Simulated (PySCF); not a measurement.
**Run report: AlNH4O2, energy and gradient calculation**

The run: energy and gradient calculation of AlNH4O2. Method and program: HF/3-21G, RHF (PySCF 2.14.0).

The geometry comes from this level: PBE0-D4/def2-TZVP. Figures and captions count atoms from 1; the log counts them from 0 in places.

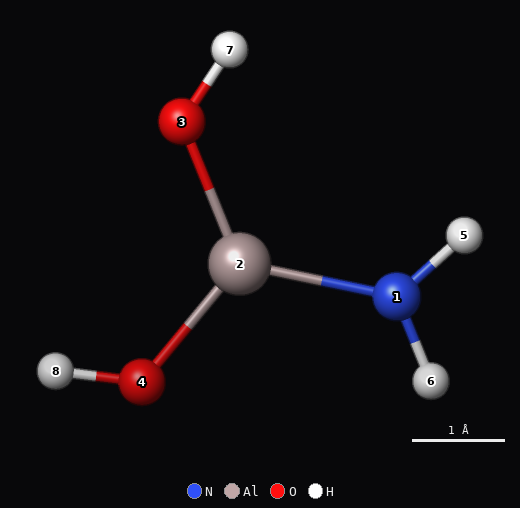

Fig. 1: The structure (ball-and-stick view, seen on its broad side; atoms are numbered from 1 in the order of the input). Sticks mark near contacts. Bond lengths as drawn: Al–N 1.76 Å, Al–O 1.69 Å, H–N 1.01 Å and H–O 0.95 to 0.96 Å.

The input (calc.py)
```python
import pyscf.grad
from pyscf import gto

mol = gto.M(
    atom='''
N       -0.453400       1.370900       0.159000
Al       0.021900      -0.314300      -0.015200
O        1.569400      -0.806100      -0.500900
O       -1.140100      -1.496100       0.324200
H        0.132800       2.170000      -0.009000
H       -1.372600       1.662000       0.447700
H        2.287000      -0.213800      -0.712700
H       -0.952800      -2.429800       0.251200
''',
    charge=0,
    basis='3-21g',
    verbose=4,
    max_memory=1860,
)

mf = mol.RHF()
mf.conv_tol = 1e-10
mf.kernel()
if not mf.converged:
    mf = mf.newton().run(mf.mo_coeff, mf.mo_occ)

energy = mf.e_tot
print('E(%s) = %.9f' % ('HF', energy))
grad = mf.Gradients().kernel()
mf.analyze()
```

Run on 1 thread of Arm Neoverse V2, 24 GiB of memory available, shared host.

Run as:
```bash
OMP_NUM_THREADS=1 python calc.py
```

Output
```
PySCF version 2.14.0

[INPUT] num. atoms = 8
[INPUT] num. electrons = 40
[INPUT] charge = 0
[INPUT] spin (= nelec alpha-beta = 2S) = 0
[INPUT] symmetry False subgroup None
[INPUT] Mole.unit = angstrom
[INPUT] Symbol           X                Y                Z      unit          X                Y                Z       unit  Magmom
[INPUT]  1 N     -0.453400000000   1.370900000000   0.159000000000 AA   -0.856801824878   2.590625544166   0.300466453806 Bohr   0.0
[INPUT]  2 Al     0.021900000000  -0.314300000000  -0.015200000000 AA    0.041385002128  -0.593940920951  -0.028723837093 Bohr   0.0
[INPUT]  3 O      1.569400000000  -0.806100000000  -0.500900000000 AA    2.965736179892  -1.523308229012  -0.946563815795 Bohr   0.0
[INPUT]  4 O     -1.140100000000  -1.496100000000   0.324200000000 AA   -2.154476754617  -2.827219254962   0.612649209584 Bohr   0.0
[INPUT]  5 H      0.132800000000   2.170000000000  -0.009000000000 AA    0.250955629342   4.100705690306  -0.017007535121 Bohr   0.0
[INPUT]  6 H     -1.372600000000   1.662000000000   0.447700000000 AA   -2.593838078578   3.140724819027   0.846030385968 Bohr   0.0
[INPUT]  7 H      2.287000000000  -0.213800000000  -0.712700000000 AA    4.321803646880  -0.404023445432  -1.346807808978 Bohr   0.0
[INPUT]  8 H     -0.952800000000  -2.429800000000   0.251200000000 AA   -1.800531051486  -4.591656537468   0.474699202491 Bohr   0.0

nuclear repulsion = 161.698701627643
number of shells = 30
number of NR pGTOs = 84
number of NR cGTOs = 48
basis = 3-21g
ecp = {}

******** <class 'pyscf.scf.hf.RHF'> ********
method = RHF
initial guess = minao
damping factor = 0
level_shift factor = 0
DIIS = <class 'pyscf.scf.diis.CDIIS'>
diis_start_cycle = 1
diis_space = 8
diis_damp = 0
SCF conv_tol = 1e-10
SCF conv_tol_grad = None
SCF max_cycles = 50
direct_scf = True
direct_scf_tol = 1e-13
Set gradient conv threshold to 1e-05
Initial guess from minao.
init E= -445.918014504023
  HOMO = -0.309153719864792  LUMO = -0.0219604378706051  gap/eV = 7.81493
cycle= 1 E= -446.017523013325  delta_E= -0.0995  |g|= 0.717  |ddm|= 2.35
  HOMO = -0.352171655359774  LUMO = 0.152033936999732  gap/eV = 13.72013
cycle= 2 E= -446.089932689299  delta_E= -0.0724  |g|= 0.377  |ddm|= 0.632
  HOMO = -0.38386268048045  LUMO = 0.137896078148955  gap/eV = 14.19778
cycle= 3 E= -446.112775549068  delta_E= -0.0228  |g|= 0.0361  |ddm|= 0.216
  HOMO = -0.385500974685262  LUMO = 0.138086640905226  gap/eV = 14.24754
cycle= 4 E= -446.113242684298  delta_E= -0.000467  |g|= 0.00758  |ddm|= 0.052
  HOMO = -0.38266957122775  LUMO = 0.138296198771747  gap/eV = 14.17620
cycle= 5 E= -446.113263173113  delta_E= -2.05e-05  |g|= 0.00283  |ddm|= 0.00968
  HOMO = -0.383441186275406  LUMO = 0.138123267190446  gap/eV = 14.19249
cycle= 6 E= -446.11326668192  delta_E= -3.51e-06  |g|= 0.000531  |ddm|= 0.00453
  HOMO = -0.383442059939148  LUMO = 0.138045399153781  gap/eV = 14.19040
cycle= 7 E= -446.113266932761  delta_E= -2.51e-07  |g|= 0.000107  |ddm|= 0.00143
  HOMO = -0.383437739980319  LUMO = 0.138047121286126  gap/eV = 14.19033
cycle= 8 E= -446.11326694209  delta_E= -9.33e-09  |g|= 3.34e-05  |ddm|= 0.000278
  HOMO = -0.383434834294755  LUMO = 0.138047838005501  gap/eV = 14.19027
cycle= 9 E= -446.113266942584  delta_E= -4.94e-10  |g|= 1.32e-05  |ddm|= 5.1e-05
  HOMO = -0.383433997758629  LUMO = 0.138048458678961  gap/eV = 14.19026
cycle= 10 E= -446.113266942668  delta_E= -8.47e-11  |g|= 2.06e-06  |ddm|= 2.51e-05
  HOMO = -0.383434072883496  LUMO = 0.138048429075759  gap/eV = 14.19026
```

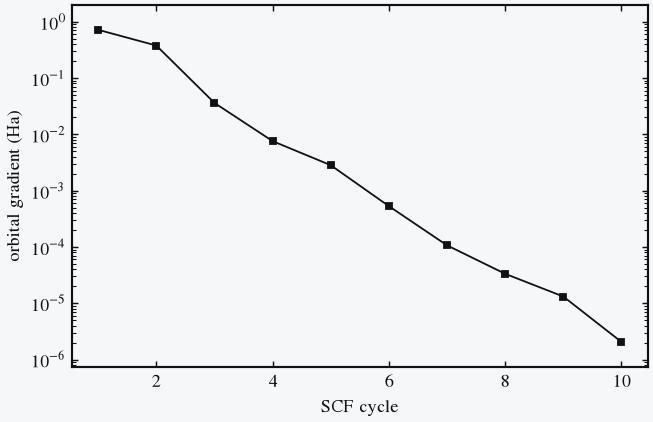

Fig. 2: Convergence of the self-consistent field: orbital gradient against the SCF cycle. The residual falls at every step.

```
Extra cycle  E= -446.113266942671  delta_E= -2.96e-12  |g|= 9.38e-07  |ddm|= 3.42e-06
converged SCF energy = -446.113266942671
E(HF) = -446.113266943

******** <class 'pyscf.grad.rhf.Gradients'> for <class 'pyscf.scf.hf.RHF'> ********
unit = Eh/Bohr
--------------- RHF gradients ---------------
         x                y                z
0 N    -0.0016796465    -0.0077054400     0.0003868098
1 Al     0.0081100677    -0.0007454226    -0.0025128734
2 O     0.0056464030    -0.0074791177    -0.0018647873
3 O    -0.0081413971     0.0010274898     0.0025284747
4 H     0.0026090277     0.0014452049    -0.0007806830
5 H    -0.0034157791     0.0019714382     0.0010900782
6 H    -0.0097882361     0.0035688915     0.0030793157
7 H     0.0066595604     0.0079169559    -0.0019263347
----------------------------------------------
**** SCF Summaries ****
Total Energy =                        -446.113266942671430
Nuclear Repulsion Energy =             161.698701627642663
One-electron Energy =                 -941.531384072153969
Two-electron Energy =                  333.719415501839876
Two-electron Coulomb Energy =          376.626171243716669
DFT Exchange-Correlation Energy =      -42.906755741876793
HOMO-LUMO gap [eV] =                    14.190261663488702
**** MO energy ****
MO #1   energy= -58.0567185428526  occ= 2
MO #2   energy= -20.4078547031308  occ= 2
MO #3   energy= -20.3976080513412  occ= 2
MO #4   energy= -15.427682796933   occ= 2
MO #5   energy= -4.86066173779083  occ= 2
MO #6   energy= -3.16695122677903  occ= 2
MO #7   energy= -3.16569165279933  occ= 2
MO #8   energy= -3.16504439281915  occ= 2
MO #9   energy= -1.28511287989758  occ= 2
MO #10  energy= -1.26992322379692  occ= 2
MO #11  energy= -1.08861626191159  occ= 2
MO #12  energy= -0.667782747321218 occ= 2
MO #13  energy= -0.638487684308685 occ= 2
MO #14  energy= -0.61663055368172  occ= 2
MO #15  energy= -0.554013801527691 occ= 2
MO #16  energy= -0.487259730326246 occ= 2
MO #17  energy= -0.477828154846621 occ= 2
MO #18  energy= -0.475285234136246 occ= 2
MO #19  energy= -0.453689785352569 occ= 2
MO #20  energy= -0.383434072883496 occ= 2
MO #21  energy= 0.138048429075759  occ= 0
MO #22  energy= 0.157866145709495  occ= 0
MO #23  energy= 0.209543869570487  occ= 0
MO #24  energy= 0.234459784395802  occ= 0
MO #25  energy= 0.340498668545417  occ= 0
MO #26  energy= 0.35687970390275   occ= 0
MO #27  energy= 0.363576548934019  occ= 0
MO #28  energy= 0.389057648508033  occ= 0
MO #29  energy= 0.391804653401845  occ= 0
MO #30  energy= 0.479530360376974  occ= 0
MO #31  energy= 0.606797190825098  occ= 0
MO #32  energy= 0.618567969807372  occ= 0
MO #33  energy= 1.28923415880059   occ= 0
MO #34  energy= 1.30418376178319   occ= 0
MO #35  energy= 1.33544439372113   occ= 0
MO #36  energy= 1.36891002345295   occ= 0
MO #37  energy= 1.43589272610316   occ= 0
MO #38  energy= 1.63877289683144   occ= 0
MO #39  energy= 1.66045239507251   occ= 0
MO #40  energy= 1.79592139064507   occ= 0
MO #41  energy= 1.90765770298621   occ= 0
MO #42  energy= 1.91557210056348   occ= 0
MO #43  energy= 1.96943575691848   occ= 0
MO #44  energy= 2.16921528710844   occ= 0
MO #45  energy= 2.20720170418832   occ= 0
MO #46  energy= 2.62867909934976   occ= 0
MO #47  energy= 3.17321361815141   occ= 0
MO #48  energy= 3.19869073668765   occ= 0
 ** Mulliken pop on meta-lowdin orthogonal AOs  **
 ** Mulliken pop  **
pop of  0 N 1s            1.99977
pop of  0 N 2s            1.31367
pop of  0 N 3s            0.00284
pop of  0 N 2px           1.26623
pop of  0 N 2py           1.36961
pop of  0 N 2pz           1.76191
pop of  0 N 3px           0.00225
pop of  0 N 3py           0.00442
pop of  0 N 3pz           0.01822
pop of  1 Al 1s           1.99999
pop of  1 Al 2s           1.99950
pop of  1 Al 3s           0.58465
pop of  1 Al 4s           0.00655
pop of  1 Al 2px          1.99968
pop of  1 Al 2py          1.99961
pop of  1 Al 2pz          1.99988
pop of  1 Al 3px          0.36883
pop of  1 Al 3py          0.43877
pop of  1 Al 3pz          0.38988
pop of  1 Al 4px          0.01096
pop of  1 Al 4py          0.00946
pop of  1 Al 4pz          0.00121
pop of  2 O 1s            1.99984
pop of  2 O 2s            1.61601
pop of  2 O 3s            0.00288
pop of  2 O 2px           1.52834
pop of  2 O 2py           1.72327
pop of  2 O 2pz           1.85344
pop of  2 O 3px           0.00189
pop of  2 O 3py           0.00286
pop of  2 O 3pz           0.00336
pop of  3 O 1s            1.99984
pop of  3 O 2s            1.61616
pop of  3 O 3s            0.00253
pop of  3 O 2px           1.83516
pop of  3 O 2py           1.38798
pop of  3 O 2pz           1.87717
pop of  3 O 3px           0.00389
pop of  3 O 3py           0.00045
pop of  3 O 3pz           0.00348
pop of  4 H 1s            0.79145
pop of  4 H 2s            0.00931
pop of  5 H 1s            0.77812
pop of  5 H 2s            0.00967
pop of  6 H 1s            0.69271
pop of  6 H 2s            0.01003
pop of  7 H 1s            0.69254
pop of  7 H 2s            0.00974
 ** Mulliken atomic charges  **
charge of    0N =     -0.73893
charge of    1Al =      1.19104
charge of    2O =     -0.73190
charge of    3O =     -0.72664
charge of    4H =      0.19924
charge of    5H =      0.21221
charge of    6H =      0.29726
charge of    7H =      0.29772
Dipole moment(X, Y, Z, Debye):  1.41648,  1.67913, -0.40939
```

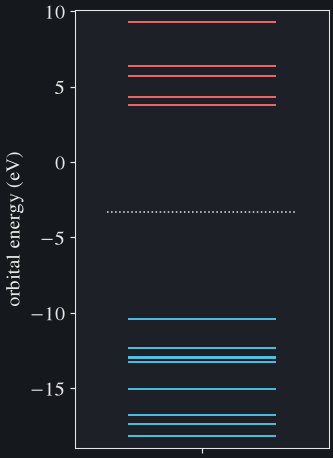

Fig. 3: Orbital energies near the frontier; the dotted line parts filled from empty levels, and levels within 0.02 eV of each other stand side by side. Highest filled −10.43 eV, lowest empty 3.76 eV, 14.19 eV apart.

Key numbers

| quantity | value |
| --- | --- |
| outcome | converged |
| total energy | −446.113267 hartree |
| basis functions | 48 |
| largest force | 0.559 eV/Å |
| HOMO | −10.43 eV |
| LUMO | 3.76 eV |
| dipole moment | 2.23 D |
| wall time | 1.4 s |
| peak memory | 0.12 GiB |
